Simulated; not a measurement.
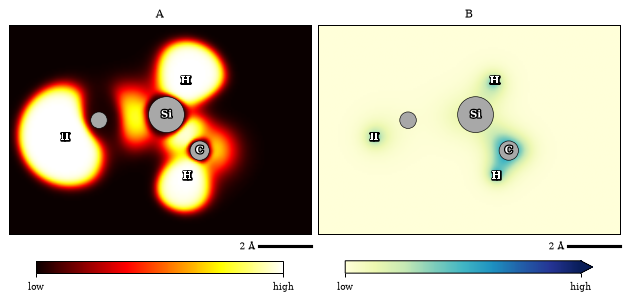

CH7InMgSi: 2 fields on the plane of atoms Si4, C1 and H5, with unlabelled colour scales. Grey discs cover the atomic cores.

Geometry: PBE-D3(BJ)/def2-SVP; core potentials replace the inner electrons of In.

Computed with isolated molecule in a Gaussian basis; Kohn-Sham density functional theory, functional PBE0.

**Which field does each panel show? The fields are: electron density and electron localisation function.**

Panel A: electron localisation function. Panel B: electron density. From the grid: C–Si (1.91 Å): ρ is about 0.89 e/Å³ halfway; the ELF peaks at about 0.95 between the atoms: a shared electron pair. C–H (1.11 Å): the density is about 1.9 e/Å³ at the midpoint; the ELF climbs to about 1 towards the hydrogen, as it does in any bond to H; a covalent bond by its length.

Cost: the run behind this (11 atoms in its input) took 12 s of wall time on 2 threads of Arm Neoverse V1. The host was shared with other jobs. The program was a development build.
